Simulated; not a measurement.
## Electronic structure of CH6NOSi (SMILES C[N][SiH2]O) (doublet) in real space

Input file:

```
crystal:
  periodic: [false, false, false]
  atoms:
    - {symbol: C, position_ang: [0.720514, 1.497254, -0.125764]}
    - {symbol: N, position_ang: [0.689120, 0.085734, -0.258941]}
    - {symbol: Si, position_ang: [-0.676148, -0.886493, 0.182261]}
    - {symbol: O, position_ang: [-0.221512, -2.453997, 0.320249]}
    - {symbol: H, position_ang: [0.283518, 1.871125, 0.811976]}
    - {symbol: H, position_ang: [0.117057, 1.943833, -0.934297]}
    - {symbol: H, position_ang: [1.735269, 1.892280, -0.234927]}
    - {symbol: H, position_ang: [-1.260572, -0.523317, 1.499225]}
    - {symbol: H, position_ang: [-1.678276, -0.686752, -0.905419]}
    - {symbol: H, position_ang: [0.374032, -2.790768, -0.351464]}
basis:
  gaussian: {orbitals: def2-TZVPP}
magnetization: {spin_polarized: true, initial_magnetization: 1}
hamiltonian: {xc: pbe0, dispersion: d4}
output: {orbitals: {seedname: orbitals}}
```

Launched as:

```sh
dft run in.yaml --threads 4 --pin off --events-out ev --progress --plain --max-ram 10444MiB
```

Geometry: PBE0-D4/def2-TZVP.

These are results of UKS PBE0-D4/def2-TZVPP, not measurements.

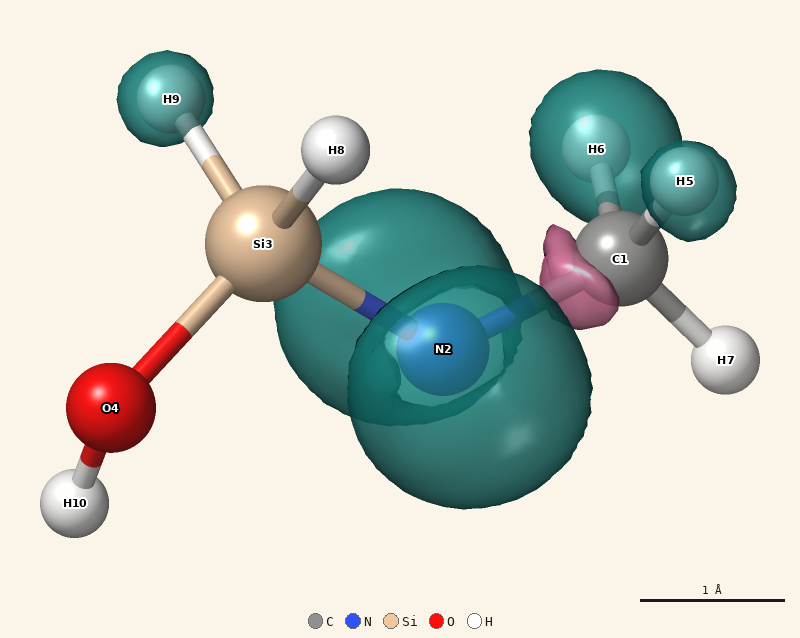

Figure 1. Isosurfaces of the spin density (α minus β) at +0.03 (teal) and −0.03 e/Å³ (pink), seen at a tilt.

### Which atoms carry the spin?

The unpaired spin (1 electron) lies mostly on N2 (about 0.7) and Si3 (about 0.1), in electrons by Hirshfeld's partition.

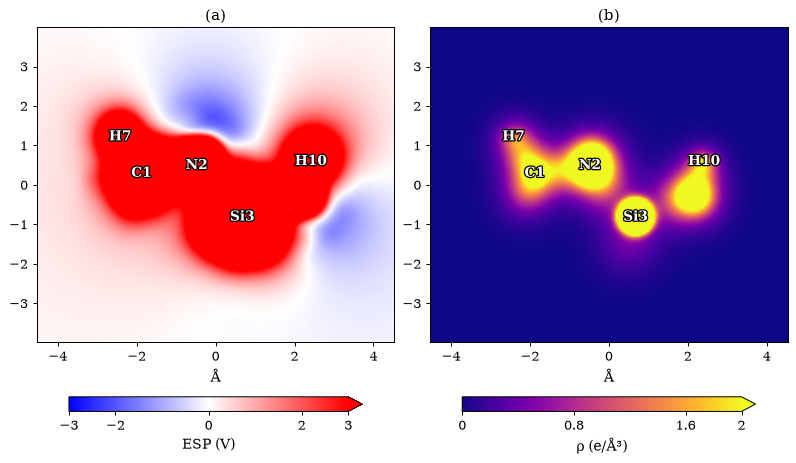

Figure 2. (a) electrostatic potential; (b) electron density on the plane of atoms C1, N2 and Si3.

### What does the map show?

- The plane passes through C, N, Si and H nuclei.
- C–N (1.42 Å): the density is about 2 e/Å³ at the midpoint.
- Si–N (1.73 Å): ρ is about 1.1 e/Å³ halfway.
- C–H (1.09 Å): ρ at the midpoint is about 2 e/Å³.
- In this plane, outside the dense part of the molecule, the potential is most negative (−2.0 V) near N2.

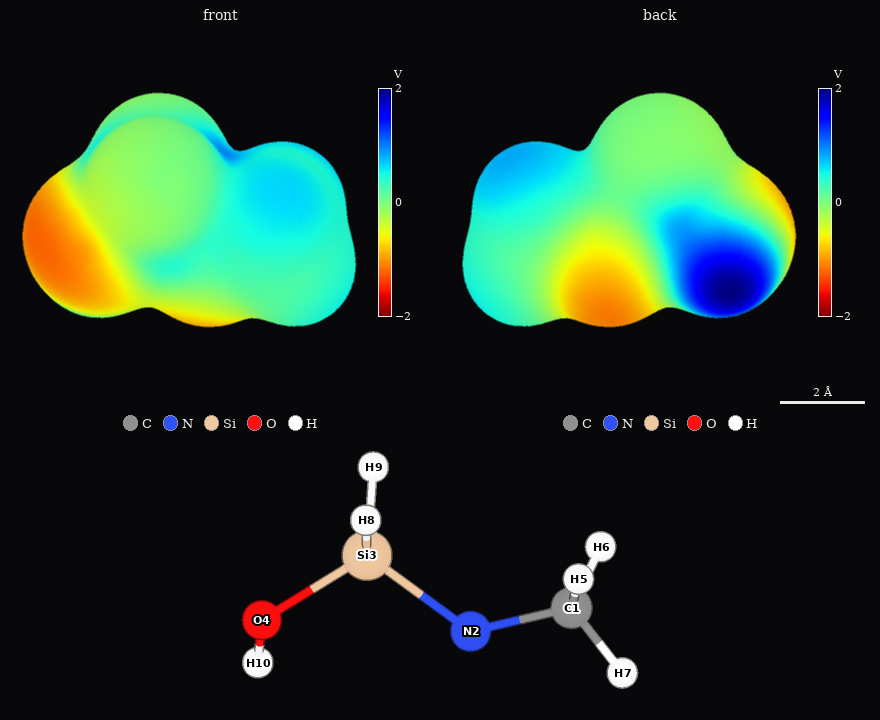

Figure 3. The molecular electrostatic potential painted on the density surface at 0.001 e/bohr³, seen from the front and from behind; the colour scale runs from red (negative) to blue (positive). The bare structure is drawn below in the same view.

### Which sites attract a positive test charge, and which a negative one?

A positive charge is drawn to the negative regions and a negative charge to the positive ones. The most negative region (about −1.2 V, or −28 kcal/mol for a unit charge) lies over O4, the most positive (about +1.9 V, or +44 kcal/mol for a unit charge) over H10. O4 is a likely acceptor of a hydrogen bond.

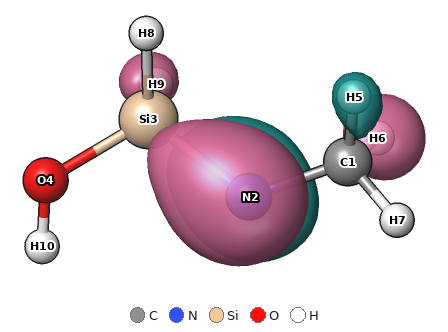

Figure 4. The LUMO (β) at ±0.15 Å⁻³ᐟ² (teal and pink are the two phases), seen across its widest extent.

### Describe this orbital and give its energy.

It lies mainly on N2 (about 60 %), Si3 (about 15 %) and C1 (about 10 %). Its energy is −2.94 eV.

Run time: the PBE0-D4/def2-TZVPP single point behind this (10 atoms in its input) took 4.2 s on 4 threads of Arm Neoverse V2. The host was shared, so the time is rough. The program was a development build.
